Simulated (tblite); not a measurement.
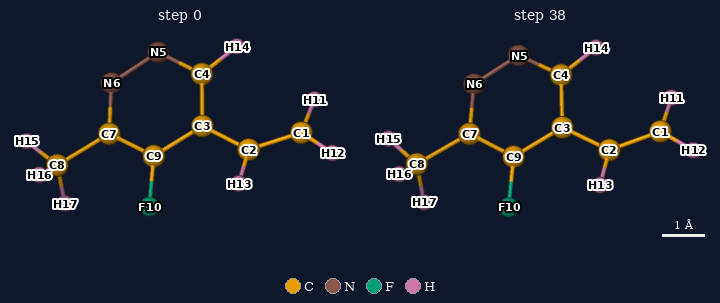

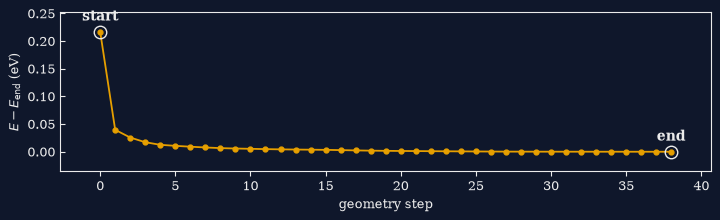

First and last geometry of a relaxation of C7H7FN2, with the history of the run. Style: ball-and-stick. Shown at a tilt.

These are results of GFN2-xTB geometry optimisation, gas phase in tblite 0.8.0, not measurements. 

Read the history and describe the run.

Answer. It converged. The atom that moves furthest after the best rigid fit is H11 (0.085 Å). Largest moves by element: H 0.085 Å, N 0.076 Å, C 0.043 Å, F 0.040 Å. Among the contacts that change: N5–N6 1.366 → 1.300 Å, C4–N5 1.351 → 1.311 Å, N6–C7 1.347 → 1.322 Å, C1–C2 1.348 → 1.327 Å. Among the angles between lasting bonds that change: H15–C8–H16 107.6° → 109.8°, C1–C2–H13 118.1° → 120.2°. The energy falls by 0.217 eV in 38 geometry steps.

Run time: the GFN2-xTB geometry optimisation behind this (17 atoms in its input) took 0.26 s of wall time on one thread of Arm Neoverse V1, with a peak memory of 0.18 GiB. The host was shared with other jobs, which can slow a run.
